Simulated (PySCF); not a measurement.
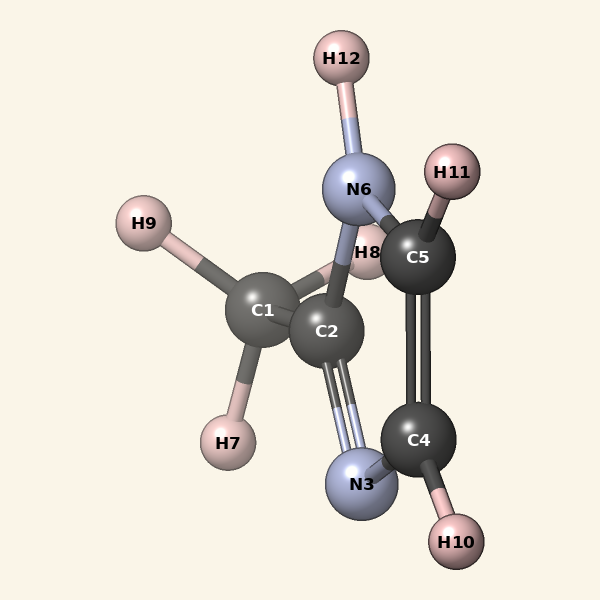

C1 lies behind C2. The molecule seen a little off the C2–C1 bond, C2 in front. Distant atoms are faded towards the background colour. The computed structure is the end point of a PBE0-D3(BJ)/def2-TZVP optimisation. No frequency run is at hand to confirm it as a minimum.

What is the torsion angle N6–C2–C1–H7? The sign is positive where the front bond must turn clockwise to cover the back bond.

−171°, antiperiplanar (anti).

Cost: the PBE0-D3(BJ)/def2-TZVP geometry optimisation behind this (12 atoms in its input) took 2.5 min on one thread of AMD EPYC 7R43, with a peak memory of 1.1 GiB. The host was shared, so the time is rough.
